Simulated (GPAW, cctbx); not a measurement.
# Convergence of structure factors with the k-point mesh: SiC

SiC in the cubic space group F4̄3m, with a = 4.389 Å. Three structure factors of the conventional cell, by PBE in GPAW, with meshes from 3 × 3 × 3 to 7 × 7 × 7 at a cutoff of 550 eV. The geometry is the one relaxed with PBE.

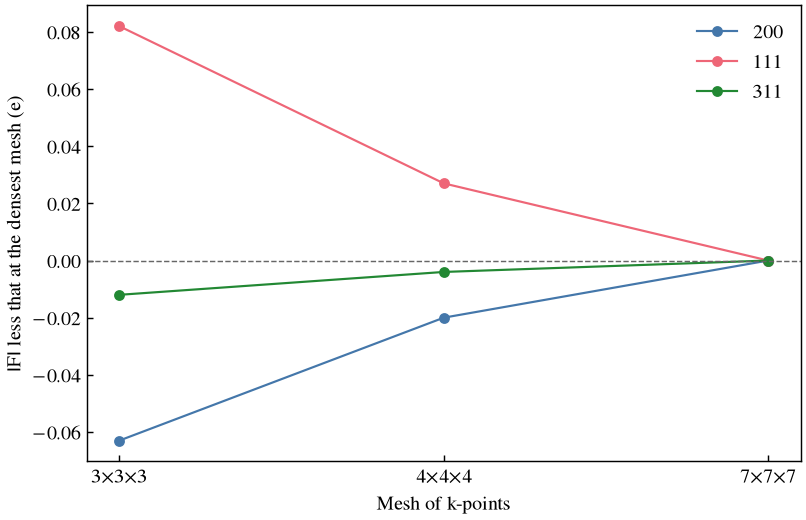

At 3 × 3 × 3 the worst of the three is off by 0.082 e from the last run. From 4 × 4 × 4 on, all three stay within 0.05 e of it. Bonding changes these structure factors by 0.99, 0.78 and 0.28 e.

Values given without a source come from calculations.

Wall times of the underlying runs (SiC), on shared hosts:

| program | run | level | atoms | k-mesh | cutoff | hardware | wall time |
| --- | --- | --- | --- | --- | --- | --- | --- |
| GPAW | SCF and density | PBE | 2 | 7×7×7 | 550 eV | 4 MPI ranks of Intel Xeon Platinum 8488C (Sapphire Rapids) | 5.2 s |
| cctbx | structure factors | – | – | – | – | 1 thread of Intel Xeon Platinum 8488C (Sapphire Rapids) | 0.27 s |
| GPAW | SCF and density | PBE | 2 | 4×4×4 | 550 eV | 4 MPI ranks of Arm Neoverse V1 | 3.8 s |
| GPAW | SCF and density | PBE | 2 | 3×3×3 | 550 eV | 4 MPI ranks of Arm Neoverse V1 | 3.6 s |
| cctbx | structure factors | – | – | – | – | 1 thread of Arm Neoverse V1 | 0.28 s |

Each time is that of one step. Some steps read the files of earlier runs, which need not all be listed here.
